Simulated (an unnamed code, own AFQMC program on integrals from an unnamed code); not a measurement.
# WN₂ (quintet): AFQMC on the coupled-cluster ladder, def2-SVP, part 2 of 2

unnamed code, Gaussian basis, and an in-house AFQMC program on its integrals; all values are calculated; def2-SVP, frozen cores.

## Step 12: Phaseless AFQMC, CISD trial on UHF

It reads the integrals that the CCSD(T) run on this determinant wrote.

Run with:

```console
$ afqmc ham --method phaseless --trial cisd --walkers 4000 --populations 20 --least-time 60 --time-step 0.005 --steps-per-block 50 --equilibration-blocks 40 --max-blocks 4000 --target-error 0.00024 --factor-cut 1e-05 --start spin_pure --seed 6646 --release-times 0.24,0.51,0.99,1.5 --release-step 0.03 --release-every 4 --taylor-order 6
```

Standard output:

```text
orbitals 54  electrons 10 6  factors 455 of 597
reference energy -175.03541496 Eh
CCSD correlation -0.43235833 Eh in 23 cycles, weight of the determinant in the CISD state 0.6727
energy of the start -175.396487 Eh
 block  time / (1/Eh)  mean weight  energy / Eh
     1     0.250  1.0008  -175.428621
     2     0.500  1.0005  -175.452538
     3     0.750  0.9999  -175.467003
     4     1.000  1.0001  -175.473639
     5     1.250  1.0003  -175.477809
     6     1.500  1.0002  -175.481573
     7     1.750  1.0000  -175.489238
     8     2.000  0.9996  -175.490860
     9     2.250  1.0002  -175.492151
    10     2.500  1.0001  -175.491231
    11     2.750  1.0006  -175.495532
    16     4.000  1.0002  -175.492110
    21     5.250  1.0002  -175.495491
    26     6.500  0.9999  -175.493707
    31     7.750  1.0002  -175.495894
    36     9.000  1.0004  -175.496951
    41    10.250  1.0001  -175.491749
    46    11.500  0.9996  -175.494077
    51    12.750  0.9992  -175.497740
    56    14.000  1.0000  -175.492732
    61    15.250  1.0000  -175.490231
    66    16.500  1.0002  -175.492472
    71    17.750  0.9998  -175.499034
    76    19.000  1.0001  -175.494547
    81    20.250  0.9996  -175.493401
    86    21.500  0.9999  -175.492498
    91    22.750  0.9997  -175.492106
    96    24.000  1.0005  -175.494460
   101    25.250  0.9999  -175.495125
   106    26.500  1.0004  -175.494217
   111    27.750  1.0002  -175.495893
   116    29.000  1.0001  -175.491937
   121    30.250  1.0001  -175.499392
   126    31.500  1.0002  -175.494560
   131    32.750  0.9996  -175.497709
   136    34.000  1.0000  -175.494889
   141    35.250  1.0000  -175.494045
   146    36.500  1.0005  -175.497805
   151    37.750  1.0003  -175.492578
   156    39.000  1.0004  -175.496976
   161    40.250  1.0002  -175.493486
   166    41.500  0.9996  -175.493548
   171    42.750  1.0003  -175.491756
   176    44.000  0.9997  -175.494837
   181    45.250  0.9998  -175.492869
   186    46.500  1.0000  -175.495334
   191    47.750  1.0004  -175.495254
   196    49.000  1.0000  -175.492973
   201    50.250  1.0002  -175.497560
   206    51.500  0.9999  -175.493645
   211    52.750  1.0002  -175.496793
error from the spread of 20 populations
released: time / (1/Eh)  energy / Eh  error  mean overlap
  0.24  -175.495146  0.000431  0.9986
  0.51  -175.495853  0.000523  0.9971
  0.99  -175.497711  0.000591  0.9942
  1.50  -175.498000  0.000463  0.9899
energy -175.494708 +/- 0.000526 Eh
```

Energy -4775.4543 ± 0.0143 eV. Caveats: constraint bias not in the error; error above the target.

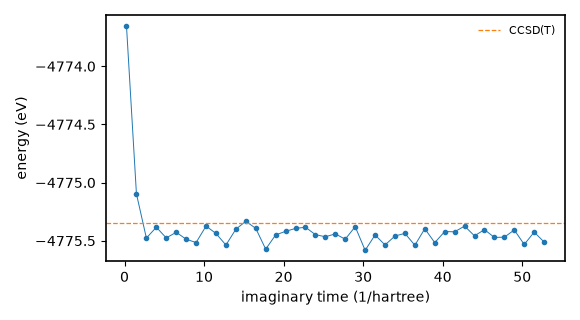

Block energies along the walk.

## Step 13: Phaseless AFQMC, single-determinant trial on UHF

It reads the integrals that the CCSD(T) run on this determinant wrote.

Run with:

```console
$ afqmc ham --method phaseless --trial hf --walkers 4000 --populations 20 --least-time 40 --time-step 0.005 --steps-per-block 20 --equilibration-blocks 160 --max-blocks 4000 --target-error 0.0012000000000000001 --factor-cut 1e-05 --start spin_pure --seed 9218 --taylor-order 6
```

Standard output:

```text
orbitals 54  electrons 10 6  factors 455 of 597
reference energy -175.03541496 Eh
CCSD correlation -0.43235833 Eh in 23 cycles, weight of the determinant in the CISD state 0.6727
energy of the start -175.053702 Eh
 block  time / (1/Eh)  mean weight  energy / Eh
     1     0.100  1.0020  -175.158699
     2     0.200  1.0032  -175.232345
     3     0.300  1.0030  -175.284052
     4     0.400  1.0032  -175.327433
     5     0.500  1.0025  -175.357543
     6     0.600  1.0020  -175.377074
     7     0.700  1.0017  -175.399794
     8     0.800  1.0014  -175.419814
     9     0.900  1.0014  -175.429578
    10     1.000  1.0015  -175.442520
    17     1.700  1.0004  -175.472335
    25     2.500  0.9999  -175.479642
    33     3.300  1.0003  -175.486696
    41     4.100  1.0001  -175.481316
    49     4.900  0.9996  -175.499074
    57     5.700  1.0000  -175.492878
    65     6.500  1.0000  -175.491228
    73     7.300  1.0000  -175.495756
    81     8.100  0.9995  -175.498020
    89     8.900  0.9997  -175.494168
    97     9.700  0.9997  -175.502172
   105    10.500  0.9997  -175.503556
   113    11.300  1.0003  -175.494535
   121    12.100  1.0002  -175.493812
   129    12.900  1.0002  -175.506108
   137    13.700  0.9993  -175.485375
   145    14.500  0.9994  -175.483917
   153    15.300  1.0006  -175.489784
   161    16.100  1.0002  -175.493657
   169    16.900  0.9996  -175.490204
   177    17.700  0.9999  -175.492216
   185    18.500  0.9999  -175.506496
   193    19.300  1.0001  -175.491996
   201    20.100  1.0006  -175.511247
   209    20.900  0.9998  -175.487544
   217    21.700  1.0001  -175.499471
   225    22.500  1.0001  -175.506946
   233    23.300  0.9996  -175.493732
   241    24.100  0.9999  -175.484769
   249    24.900  0.9997  -175.507070
   257    25.700  0.9998  -175.499032
   265    26.500  0.9994  -175.489118
   273    27.300  0.9999  -175.502354
   281    28.100  1.0002  -175.505218
   289    28.900  0.9997  -175.493955
   297    29.700  0.9999  -175.487963
   305    30.500  0.9992  -175.493798
   313    31.300  0.9994  -175.501402
   321    32.100  1.0004  -175.488599
error from the spread of 20 populations
energy -175.496291 +/- 0.001555 Eh
```

Energy -4775.4974 ± 0.0423 eV. Caveats: constraint bias not in the error.

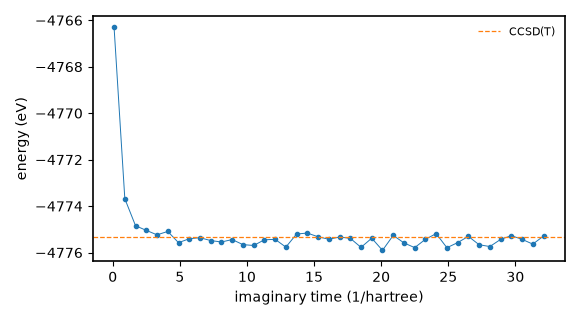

Block energies along the walk.

## Step 14: All levels side by side

On the UHF determinant, counted from CCSDT(Q) (a yardstick, not exact):

```tsv
level	energy (eV)	from CCSDT(Q) (kJ/mol)	statistical error (kJ/mol)
HF	-4762.9563	+1217.8	
MP2	-4773.7452	+176.8	
CCSD	-4774.7213	+82.6	
CCSD(T)	-4775.3454	+22.4	
CCSDT(Q)	-4775.5776	0.0	
Phaseless AFQMC, CISD trial, step 0.005, 4000 walkers	-4775.4543	+11.9	1.4
Phaseless AFQMC, single-determinant trial, step 0.005, 4000 walkers	-4775.4974	+7.7	4.1
```

The functionals' totals stand on their own zeros and serve differences with other points: PBE -4795.497 eV; r2SCAN -4796.949 eV; PBE0 -4793.594 eV; B3LYP -4797.929 eV; wB97M-V -4793.500 eV; B2PLYP -4789.320 eV.

## Step 15: Results

What follows sums up all 2 parts.

```
                                                      quantity               value
                                  CCSD(T) on UHF from CCSDT(Q)        +22.4 kJ/mol
              Phaseless AFQMC, CISD trial on UHF from CCSDT(Q)  +11.9 ± 1.4 kJ/mol
Phaseless AFQMC, single-determinant trial on UHF from CCSDT(Q)   +7.7 ± 4.1 kJ/mol
```

In words: On UHF the phaseless walk with the CISD trial lies +11.9 kJ/mol from CCSDT(Q), 9 times its error bar. Error bars are statistical and leave out the constraint, the time step and what remains of the start. W carries a core potential, and spin-orbit coupling is left out.
